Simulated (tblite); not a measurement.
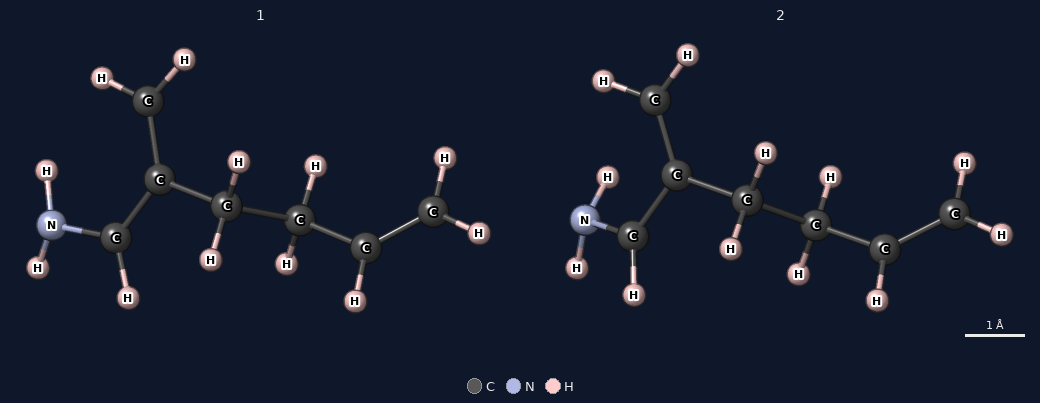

Two geometries of C7H12N (multiplicity 2), drawn at one scale. One is the start of a relaxation, the other its converged end. Style: ball-and-stick. Shown at a tilt.

Theory: GFN2-xTB geometry optimisation, gas phase (tblite). 

Q: Which of the two is the end point?

A: Structure 1 is the relaxed one. After 111 geometry steps the energy has fallen by 0.372 eV. The atom that moves furthest after the best rigid fit is an H atom (0.87 Å). By element the largest moves are H 0.87 Å, N 0.38 Å, C 0.33 Å. Some distances before and after: C–N 1.455 → 1.379 Å, C–C 1.444 → 1.391 Å, C–C 1.346 → 1.370 Å, C–C 1.343 → 1.320 Å. Among the angles between lasting bonds that change: H–N–H 108.2° → 114.4°, N–C–H 119.9° → 114.9°, C–N–H 112.3° → 116.6°. Groups turn about C–C by about 25°.

The GFN2-xTB geometry optimisation behind this (20 atoms in its input) took 0.74 s (wall time) on one thread of Arm Neoverse V1, with a peak memory of 0.17 GiB. The host was shared with other jobs, which can slow a run.
